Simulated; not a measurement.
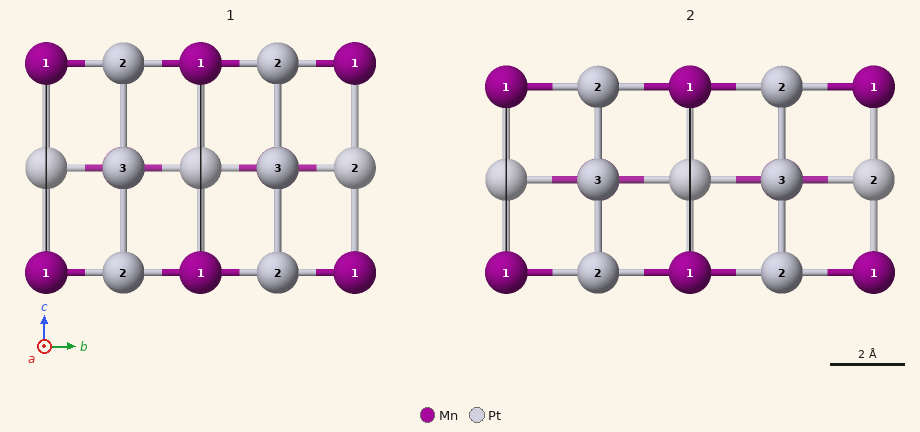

Two geometries of a crystal of MnPt2 (a generated structure, set up in I4/mmm) (coarse preliminary run), drawn at one scale. One is the start of a relaxation, the other its converged end. Style: ball-and-stick. Shown: the conventional cell (2 times the calculation's cell), repeated 1 × 2 × 1 with one cell outlined, along the a axis. Lengths and directions refer to the drawn axes.

All numbers below come from an electronic-structure code, DFT PBE, scalar-relativistic, plane waves, PAW. (plane-wave cutoff 420 eV; k-point mesh 6 × 6 × 6; occupations gaussian; smearing width 0.1 eV; collinear spin; cell and atoms relaxed; force threshold 0.04 eV/Å; at most 70 steps)

**Which of the two is the end point?**

Structure 2 is the relaxed one. Over 8 accepted moves (10 points after the start) the energy falls by 1060 meV per atom. All forces vanish by symmetry, so only the cell relaxes. The pressure goes from 40.70 to 0.07 GPa. At 2 points the geometry stayed and the basis and grid were re-selected for the new cell (energy shift of 25.5 meV per atom at most each time). No atom moves by more than 0.005 Å relative to the cell. The volume changes by +25.9 %, with a = b 4.194 → 4.994 Å (+19.1 %), c 5.686 → 5.051 Å (−11.2 %). Near-neighbour distances that change, for instance: Mn1–Pt2 2.097 → 2.497 Å, Pt2–Pt3 2.843 → 2.525 Å. The space group stays I4/mmm (No. 139). The run may lie on a higher electronic state than the lowest, so the end point isn't shown to be the ground-state structure. The run took 48 s on 4 threads of Arm Neoverse V1 (shared host), peak memory 0.57 GiB.
